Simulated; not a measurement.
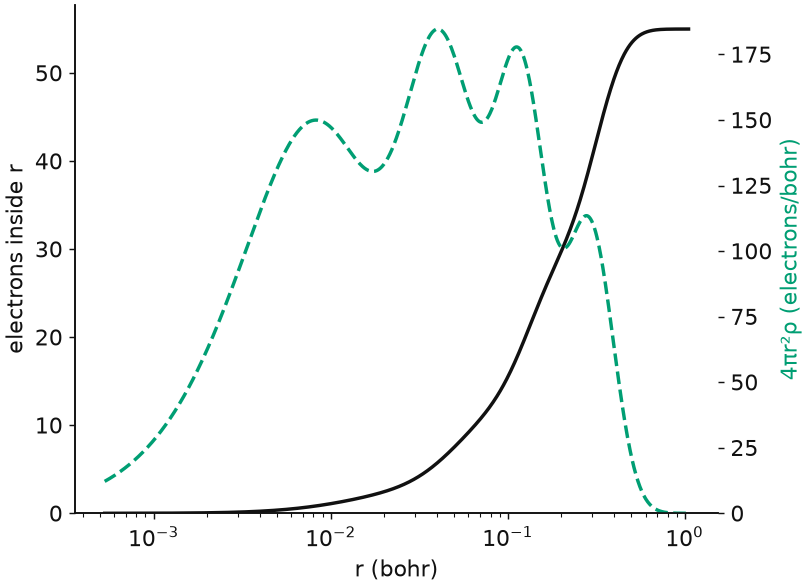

Am⁴⁰⁺ (Z = 95, 55 electrons); electrons: [Kr] 4d10 4f9 (4f5/2: 6, 4f7/2: 3). Theory: Dirac Kohn-Sham, PBEsol, spin-unpolarised, spherical densities, point nucleus (computed with the in-house radial solver).

The plot shows the number of electrons inside radius r (solid) and the radial density 4πr²ρ (dashed).

Question: What does the plot show?

Answer: The count levels off at 55 electrons. Half of them lie within 0.179 bohr, 90 % within 0.401 bohr and 99 % within 0.574 bohr. The radial density has minima at 0.0173, 0.0714 and 0.207 bohr, where the count stands at 2.1, 10.9 and 30.4; these part the shells that the density resolves.

Timing: the run behind this took 0.18 s of wall time on one thread (processor not recorded).
